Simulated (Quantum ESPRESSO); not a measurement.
# HfSeS: electron bands

A single layer of HfSeS with a hexagonal cell, 3.0 Å from its lowest to its highest nuclei; a = 3.717 Å in the plane. The plot shows bands calculated in Quantum ESPRESSO with the PBE functional (a plane-wave cutoff of 1415 eV). Dots are the computed points. Zero is the top of the valence band.

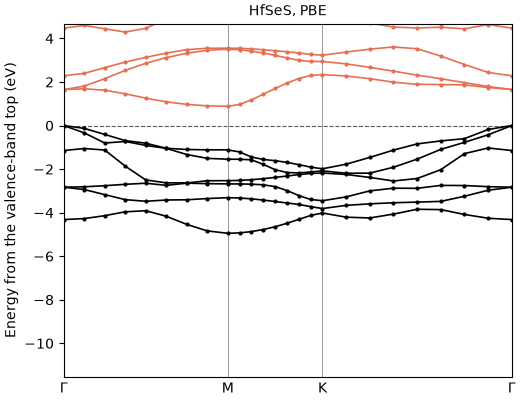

Along this path the valence-band top lies at Γ and the conduction-band bottom at M. That makes an indirect gap of 0.88 eV. Vertical transitions start at 1.65 eV, at Γ. The uppermost set of filled bands, six in number, spans 4.9 eV on these lines. Spin–orbit coupling is left out.

| point | highest filled (eV) | lowest empty (eV) | difference (eV) |
| --- | --- | --- | --- |
| Γ | 0.00 | 1.65 | 1.65 |
| M | −1.12 | 0.88 | 2.00 |
| K | −1.99 | 2.34 | 4.33 |

Measured cost of this study's runs, whether or not they are used above (Quantum ESPRESSO's pw.x, PBE, HfSeS, 3 atoms, cutoff 104 Ry), all on 4 MPI ranks of Arm Neoverse V2, shared host:

| run | k-mesh | wall time |
| --- | --- | --- |
| SCF | 9×9×1 | 35 s |
| bands at fixed density | – | 21 s |

Each time is that of one step. Some steps read the files of earlier runs, which need not all be listed here.

[This study's Quantum ESPRESSO runs used version 7.5.]
